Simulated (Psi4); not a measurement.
# RbBr (SMILES [Br][Rb]): TPSS/def2-TZVP (core potential)

Aim: the energy change on altering one bond length of RbBr at TPSS/def2-TZVP (core potential), from 2 runs. 

Program for the calculation: Psi4 1.11.

2 further runs of the same task are left out: 1 that didn't finish, 1 set aside as unsound or not needed.

### Step 1. The structure to begin with

RbBr has 2 atoms, charge 0, and is taken as a singlet. As SMILES, `[Br][Rb]`. The bond length is the measured one.

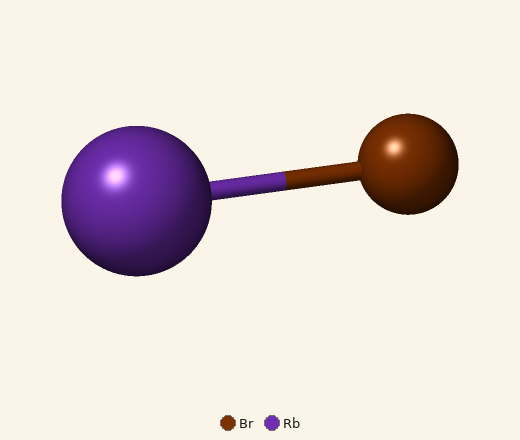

The structure, seen from a chosen angle (bromine brown, rubidium purple).

### Step 2. Energy and forces at TPSS/def2-TZVP (core potential)

The input, job.py:

```python
import psi4

psi4.set_memory('1600 MB')
psi4.set_num_threads(1)
psi4.set_output_file('psi4.out', False)

geom = psi4.geometry("""
0 1
Br
Rb 1 2.944744
symmetry c1
no_reorient
no_com
""")

psi4.set_options({
    'basis': 'def2-TZVP',
    'puream': True,
    'e_convergence': 1e-09,
    'd_convergence': 1e-08,
    'scf_type': 'pk',
    'dft_radial_points': 99,
    'dft_spherical_points': 590,
})

E, wfn = psi4.gradient("tpss", return_wfn=True)
psi4.oeprop(wfn, "WIBERG_LOWDIN_INDICES", "LOWDIN_CHARGES", "MAYER_INDICES", title="TPSS")
print('gradient / Eh bohr^-1')
print(E.np.round(6))
print(f'energy = {wfn.energy():.10f} Eh')
for k, v in sorted(psi4.core.scalar_variables().items()):
    print(f'{k:45s} {v:18.10f}')
```

On the command line:

```
$ python job.py
```

psi4.out:

```text
[...]
    !!!  WARNING: ECP capability is in beta. Please check occupations closely.  !!!
[...]
  Running in c1 symmetry.
[...]
  Nuclear repulsion =   56.606218184348116
[...]
  Multiplicity = 1
[...]
  Nalpha       = 22
  Nbeta        = 22
[...]
    Number of basis functions: 81
[...]
   @RKS iter   1: -2597.73233193821034   -1.46337e+00   2.08780e-02 ADIIS/DIIS
[...]
   @RKS iter  11: -2598.24247422189137   -2.22826e-11   4.97836e-09 DIIS
[...]
    Orbital Energies [Eh]
    ---------------------
    Doubly Occupied:
       1A   -481.602729     2A    -61.820759     3A    -55.652982
       4A    -55.652875     5A    -55.652875     6A     -8.351688
       7A     -6.189404     8A     -6.188936     9A     -6.188936
      10A     -2.357518    11A     -2.357326    12A     -2.357326
      13A     -2.356913    14A     -2.356903    15A     -1.214490
      16A     -0.614815    17A     -0.607908    18A     -0.607908
      19A     -0.570569    20A     -0.177569    21A     -0.169929
      22A     -0.169929
[...]
  @RKS Final Energy: -2598.24247422189137
   => Energetics <=
    Nuclear Repulsion Energy =             56.6062181843481156
    One-Electron Energy =               -3738.8905063282800256
    Two-Electron Energy =                1179.0712420198553900
    DFT Exchange-Correlation Energy =     -95.0294280978147157
    Empirical Dispersion Energy =           0.0000000000000000
    VV10 Nonlocal Energy =                  0.0000000000000000
    Total Energy =                      -2598.2424742218913707
[...]
 Multipole Moments:
 ------------------------------------------------------------------------------------
     Multipole            Electronic (a.u.)      Nuclear  (a.u.)        Total (a.u.)
 ------------------------------------------------------------------------------------
 L = 1.  Multiply by 2.5417464519 to convert [e a0] to [Debye]
 Dipole X            :          0.0000000            0.0000000            0.0000000
 Dipole Y            :          0.0000000            0.0000000            0.0000000
 Dipole Z            :         81.0553121          -76.8205798            4.2347323
 Magnitude           :                                                    4.2347323
[...]
  -Total Gradient:
     Atom            X                  Y                   Z
    ------   -----------------  -----------------  -----------------
       1       -0.000000000041    -0.000000000006     0.008998060936
       2        0.000000000039     0.000000000006    -0.009104619431
[...]
```

On the terminal:

```text
gradient / Eh bohr^-1
[[-0.       -0.        0.008998]
 [ 0.        0.       -0.009105]]
energy = -2598.2424742219 Eh
CURRENT ENERGY                                  -2598.2424742219
CURRENT REFERENCE ENERGY                        -2598.2424742219
DD SOLVATION ENERGY                                 0.0000000000
DFT FUNCTIONAL TOTAL ENERGY                     -2598.2424742219
DFT TOTAL ENERGY                                -2598.2424742219
DFT VV10 ENERGY                                     0.0000000000
DFT XC ENERGY                                     -95.0294280978
GRID ELECTRONS ALPHA                               22.0000015363
GRID ELECTRONS BETA                                22.0000015363
GRID ELECTRONS TOTAL                               44.0000030726
NUCLEAR REPULSION ENERGY                           56.6062181843
ONE-ELECTRON ENERGY                             -3738.8905063283
PCM POLARIZATION ENERGY                             0.0000000000
PE ENERGY                                           0.0000000000
SCF ITERATION ENERGY                            -2598.2424742219
SCF ITERATIONS                                     11.0000000000
SCF TOTAL ENERGY                                -2598.2424742219
TWO-ELECTRON ENERGY                              1179.0712420199
XC GRID RADIAL POINTS                              99.0000000000
XC GRID SPHERICAL POINTS                          590.0000000000
XC GRID TOTAL POINTS                           112673.0000000000
```

Wall time 11 s (1 thread of Intel Xeon 6975P-C (Granite Rapids), shared host); peak memory 0.83 GiB.

### Step 3. The distorted shape: the energy at TPSS/def2-TZVP (core potential)

The input, calc.in:

```
memory 1600 mb

molecule m {
  Br
  Rb 1 3.3865
  units angstrom
  symmetry c1
}

set {
  basis def2-TZVP
  reference rks
  puream true
  e_convergence 1e-09
  d_convergence 1e-08
  scf_type pk
  dft_radial_points 99
  dft_spherical_points 590
}

e_tot, wfn = energy("tpss", return_wfn=True)
oeprop(wfn, "DIPOLE", "QUADRUPOLE", "WIBERG_LOWDIN_INDICES", title="TPSS")
print_variables()
```

On the command line:

```
$ psi4 -i calc.in -o calc.out -n 1
```

calc.out:

```text
[...]
    !!!  WARNING: ECP capability is in beta. Please check occupations closely.  !!!
[...]
  Running in c1 symmetry.
[...]
  Nuclear repulsion =   49.222153066897981
[...]
  Multiplicity = 1
[...]
  Nalpha       = 22
  Nbeta        = 22
[...]
    Number of basis functions: 81
[...]
   @RKS iter   1: -2597.71717335163657   -1.50581e+00   2.09299e-02 ADIIS/DIIS
[...]
   @RKS iter  12: -2598.23643759038441    9.09495e-13   1.65967e-09 DIIS
[...]
    Orbital Energies [Eh]
    ---------------------
    Doubly Occupied:
       1A   -481.591905     2A    -61.809517     3A    -55.642082
       4A    -55.641546     5A    -55.641546     6A     -8.340116
       7A     -6.178559     8A     -6.176996     9A     -6.176996
      10A     -2.346336    11A     -2.345931    12A     -2.345931
      13A     -2.344753    14A     -2.344743    15A     -1.236347
      16A     -0.628748    17A     -0.628748    18A     -0.622962
      19A     -0.567200    20A     -0.166013    21A     -0.154113
      22A     -0.154113
[...]
  @RKS Final Energy: -2598.23643759038441
   => Energetics <=
    Nuclear Repulsion Energy =             49.2221530668979810
    One-Electron Energy =               -3724.3985114543561394
    Two-Electron Energy =                1171.9408231323004657
    DFT Exchange-Correlation Energy =     -95.0009023352265700
    Empirical Dispersion Energy =           0.0000000000000000
    VV10 Nonlocal Energy =                  0.0000000000000000
    Total Energy =                      -2598.2364375903844120
[...]
 Multipole Moments:
 ------------------------------------------------------------------------------------
     Multipole            Electronic (a.u.)      Nuclear  (a.u.)        Total (a.u.)
 ------------------------------------------------------------------------------------
 L = 1.  Multiply by 2.5417464519 to convert [e a0] to [Debye]
 Dipole X            :         -0.0000000            0.0000000           -0.0000000
 Dipole Y            :         -0.0000000            0.0000000           -0.0000000
 Dipole Z            :         93.4130149          -88.3448250            5.0681899
 Magnitude           :                                                    5.0681899
 L = 2.  Multiply by 1.3450342976 to convert [e a0^2] to [Debye ang]
 Quadrupole XX       :        -26.0640364            0.0000000          -26.0640364
 Quadrupole XY       :         -0.0000000            0.0000000           -0.0000000
[...]
```

Run time: 7.8 s. Hardware: 1 thread of Intel Xeon 6975P-C (Granite Rapids), shared host; peak memory 0.83 GiB.

### Step 4. Summary of results

At TPSS/def2-TZVP (core potential):

| quantity | value |
| --- | --- |
| first shape: total energy | -2598.24247 Eh |
| first shape: dipole moment | 10.76 D |
| first shape: HOMO energy | -4.62 eV |
| first shape: LUMO energy | -1.78 eV |
| first shape: HOMO–LUMO gap | 2.84 eV |
| first shape: largest force on an atom | 0.468 eV/Å |
| distorted shape: total energy | -2598.23644 Eh |
| distorted shape: dipole moment | 12.88 D |
| distorted shape: HOMO energy | -4.19 eV |
| distorted shape: LUMO energy | -2.09 eV |
| distorted shape: HOMO–LUMO gap | 2.11 eV |
| energy change with the Br1–Rb2 bond stretched from 2.945 to 3.386 Å | 0.164 eV |

With the Br1–Rb2 bond stretched from 2.945 to 3.386 Å the energy rises by 0.16 eV (3.8 kcal/mol). The first shape isn't relaxed at this level, so the change isn't measured from a minimum. The largest force (first shape) is 0.47 eV/Å: the shape isn't a stationary point for this species at this level.
